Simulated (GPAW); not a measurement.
# TlS: electron bands

A single layer of TlS with a hexagonal cell, 5.2 Å from its lowest to its highest nuclei, a = 3.899 Å in the plane. These bands were taken from an LDA calculation by GPAW (a plane-wave cutoff of 450 eV). Dots are the computed points. Zero is the top of the valence band.

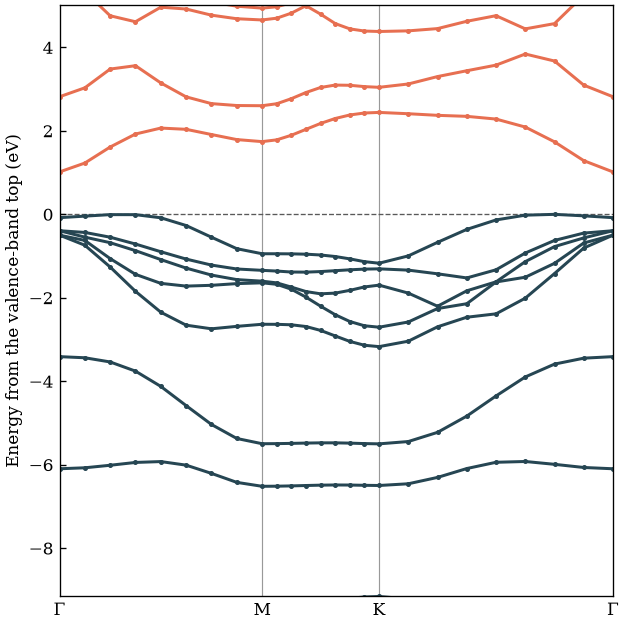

**Where on the path is the highest filled state?** Between Γ and K (about 25 % of the way from Γ). Another maximum, between Γ and M (about 25 % of the way from Γ), lies only 7 meV lower.

**Where is the bottom of the conduction band?** At Γ.

**Is the gap on this path direct, and how large is it?** Indirect, 1.02 eV; the smallest vertical gap is 1.10 eV.

LDA as a rule gives too small a gap, so the measured one is probably larger. Spin–orbit coupling is left out.

Measured cost of this study's runs, whether or not they are used above (GPAW, LDA, TlS, 4 atoms, cutoff 450 eV), all on 8 MPI ranks of Arm Neoverse V1, shared host:

| run | k-mesh | wall time |
| --- | --- | --- |
| SCF | 9×9×1 | 9.4 s |
| bands | – | 13 s |

Each time is that of one step. Some steps read the files of earlier runs, which need not all be listed here.
